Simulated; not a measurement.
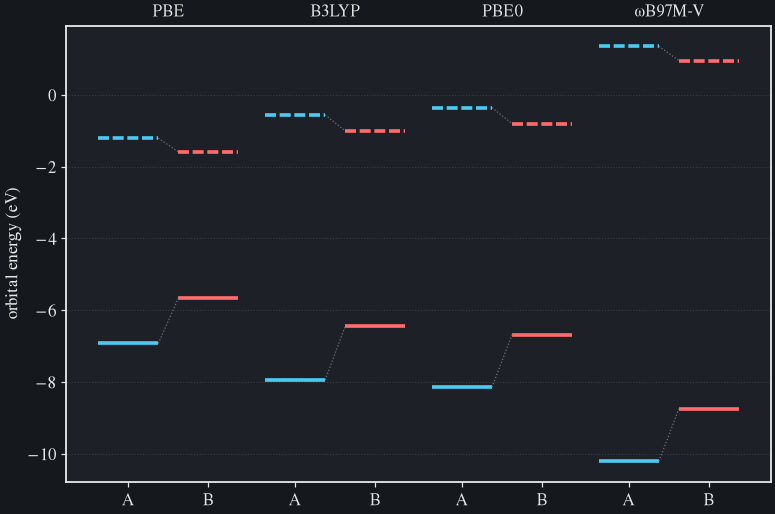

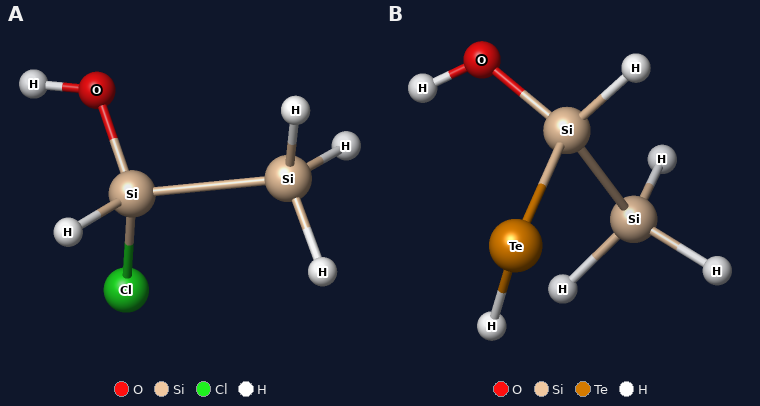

One change: A, Si₂H₅OCl (SMILES O[Si@H]([SiH3])Cl), becomes B, Si₂H₆TeO (SMILES O[Si@H]([SiH3])[TeH]). Cl on Si is replaced by TeH. HOMO (solid) and LUMO (dashed) computed in def2-TZVPP at PBE0-D4/def2-TZVP geometries, both minima by their frequencies, gas phase. Empty levels above zero depend strongly on the basis.

Q: What does the change do to HOMO and LUMO?

A: PBE: the HOMO rises by 1.26 eV, the LUMO falls by 0.38 eV, and the separation goes from 5.72 to 4.08 eV. B3LYP: the HOMO rises by 1.49 eV, the LUMO falls by 0.44 eV, and the separation goes from 7.38 to 5.45 eV. PBE0: the HOMO rises by 1.46 eV, the LUMO falls by 0.45 eV, and the separation goes from 7.79 to 5.88 eV. ωB97M-V: the HOMO rises by 1.46 eV, the LUMO falls by 0.40 eV, and the separation goes from 11.56 to 9.70 eV.

Q: Do the functionals agree on the effect?

A: They agree on the direction for both levels; the HOMO shift lies between 1.26 and 1.49 eV and the LUMO shift between −0.45 and −0.38 eV, while the separations themselves differ by up to 5.8 eV between functionals.

Note: core potentials past krypton; spin-orbit coupling is left out, and with Te it can shift these values.
